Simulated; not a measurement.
# HSE06/STO-3G run of CHClO (formyl chloride)

What is the electronic atomisation energy of CHClO (formyl chloride) at HSE06/STO-3G? 

The calculation is run with an electronic-structure code.

64 further runs of the same task are left out: 64 set aside as unsound or not needed.

## Step 1: The structure to begin with

CHClO has 4 atoms, charge 0, and is taken as a singlet. As SMILES, `O=CCl`. The shape is that of a GFN2-xTB optimisation.

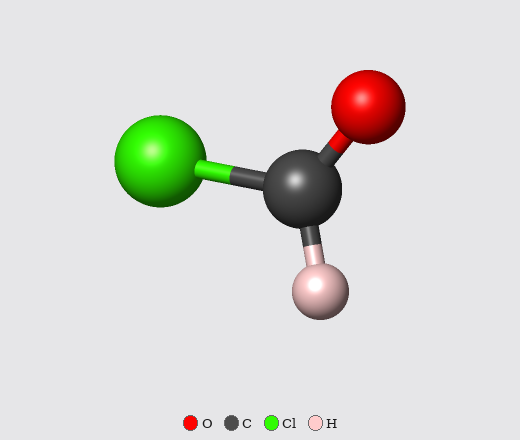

The structure, seen from a chosen angle (oxygen red, carbon dark grey, chlorine green, hydrogen pink).

## Step 2: The energy at HSE06/STO-3G

Input file job.yaml:

```yaml
crystal:
  periodic: [false, false, false]
  atoms:
    - {symbol: O, position_ang: [-0.923480, 0.247020, 0.870470]}
    - {symbol: C, position_ang: [-0.159410, 0.075880, -0.012440]}
    - {symbol: Cl, position_ang: [1.389520, -0.680720, 0.203440]}
    - {symbol: H, position_ang: [-0.306630, 0.357830, -1.061480]}
basis:
  gaussian:
    orbitals: STO-3G
hamiltonian:
  xc: {name: HSE06}
accuracy: high
```

Launch:

```sh
$ dft run job.yaml --threads 1 --pin off --max-ram 2610MiB --events-out events.jsonl --progress --plain --runs-dir runs
```

The log of the run:

```text
Warning: RAYON_NUM_THREADS=1 ignored (pool sized by the plan → 1); use --threads N
Functional definition: HSE06
  name "HSE06"
  parameter a = 0.25
  parameter omega = 0.11/bohr
  exchange = pbe_x - a*pbe_x_sr(omega) + a*exact_x_sr(omega)
  correlation = pbe_c
350 factors; integrals over basis functions are off by at most 3.0e-8 eV
52 factors; integrals over basis functions are off by at most 8.0e-10 eV
mean field evaluation 1: about -15435.0740 eV, gradient 2.9e1 eV
mean field evaluation 2: about -15429.0783 eV, gradient 5.9e1 eV
mean field evaluation 4: about -15437.4542 eV, gradient 1.6e0 eV
mean field evaluation 8: about -15437.4541 eV, gradient 2.2e-2 eV
mean field evaluation 16: about -15437.4541 eV, gradient 1.6e-7 eV
mean field -15437.45413042 eV, -567.3159754105 hartree, gradient 5.2e-9 eV, S^2 0.000000; 0 other end points of the search recorded, 0 dependent functions left out
reference -15437.45413179 eV, -567.3159754611 hartree; 16, 16 occupied and 4, 4 virtual orbitals, 350 factors
Total energy: -15437.45413179 eV, -567.3159754611 hartree
```

It took 1.1 s on 1 thread of Arm Neoverse V2, shared host; peak memory 0.091 GiB.

## Step 3: The C atom

Input file input.yaml:

```yaml
crystal:
  periodic: [false, false, false]
  atoms:
    - symbol: C
      position_ang: [0.000000, 0.000000, 0.000000]
basis:
  gaussian:
    orbitals: STO-3G
magnetization:
  spin_polarized: true
  initial_magnetization: 2
hamiltonian:
  xc: {name: HSE06}
accuracy: high
```

Run the same way, it converges to -37.30100 Eh (log not shown).

## Step 4: The Cl atom

Input file job.yaml:

```yaml
crystal:
  periodic: [false, false, false]
  atoms:
    - {symbol: Cl, position_ang: [0.000000, 0.000000, 0.000000]}
basis:
  gaussian:
    orbitals: STO-3G
magnetization:
  spin_polarized: true
  initial_magnetization: 1
hamiltonian:
  xc: hse06
accuracy: high
```

Launch:

```sh
$ dft run job.yaml --threads 1 --pin off --max-ram 2610MiB --events-out events.jsonl --progress --plain --runs-dir runs
```

The log of the run:

```text
Warning: RAYON_NUM_THREADS=1 ignored (pool sized by the plan → 1); use --threads N
[... 6 set-up lines as earlier in the session ...]
42 factors; integrals over basis functions are off by at most 4.6e-9 eV
14 factors; integrals over basis functions are off by at most 6.9e-10 eV
mean field evaluation 1: about -12380.6772 eV, gradient 2.2e-1 eV
mean field evaluation 2: about -12380.6773 eV, gradient 3.0e-3 eV
mean field evaluation 4: about -12380.6772 eV, gradient 2.4e-8 eV
mean field -12380.67716991 eV, -454.9814940699 hartree, gradient 1.2e-8 eV, S^2 0.750000; 0 other end points of the search recorded, 0 dependent functions left out
reference -12380.67717086 eV, -454.9814941046 hartree; 9, 8 occupied and 0, 1 virtual orbitals, 42 factors
Total energy: -12380.67717086 eV, -454.9814941046 hartree
```

It took 0.36 s on 1 thread of Arm Neoverse V2, shared host.

## Step 5: The H atom

Changes to job.yaml since step 4:

```diff
@@ -3,3 +3,3 @@
   atoms:
-    - {symbol: Cl, position_ang: [0.000000, 0.000000, 0.000000]}
+    - {symbol: H, position_ang: [0.000000, 0.000000, 0.000000]}
 basis:
```

Run the same way, it converges to -0.46620 Eh (log not shown).

## Step 6: The O atom at the same level

Input file run.yaml:

```yaml
crystal:
  periodic: [false, false, false]
  atoms:
    - {symbol: O, position_ang: [0.000000, 0.000000, 0.000000]}
basis:
  gaussian: {orbitals: STO-3G}
magnetization: {spin_polarized: true, initial_magnetization: 2}
hamiltonian: {xc: {name: HSE06}}
accuracy: high
```

Run the same way, it converges to -73.97333 Eh (log not shown).

## Step 7: Summary of results

At HSE06/STO-3G:

| quantity | value |
| --- | --- |
| molecule: total energy | -567.31598 Eh |
| C atom: total energy | -37.30100 Eh |
| C atom: ⟨S²⟩ | 2.000 |
| Cl atom: total energy | -454.98149 Eh |
| Cl atom: ⟨S²⟩ | 0.750 |
| H atom: total energy | -0.46620 Eh |
| H atom: ⟨S²⟩ | 0.750 |
| O atom: total energy | -73.97333 Eh |
| O atom: ⟨S²⟩ | 2.000 |
| electronic atomisation energy | 16.162 eV |

In words: Taking the molecule apart into free atoms costs 16.16 eV (1559 kJ/mol), before zero-point energy and without spin-orbit coupling. In a minimal basis such a difference can be off by several eV, whatever the method.
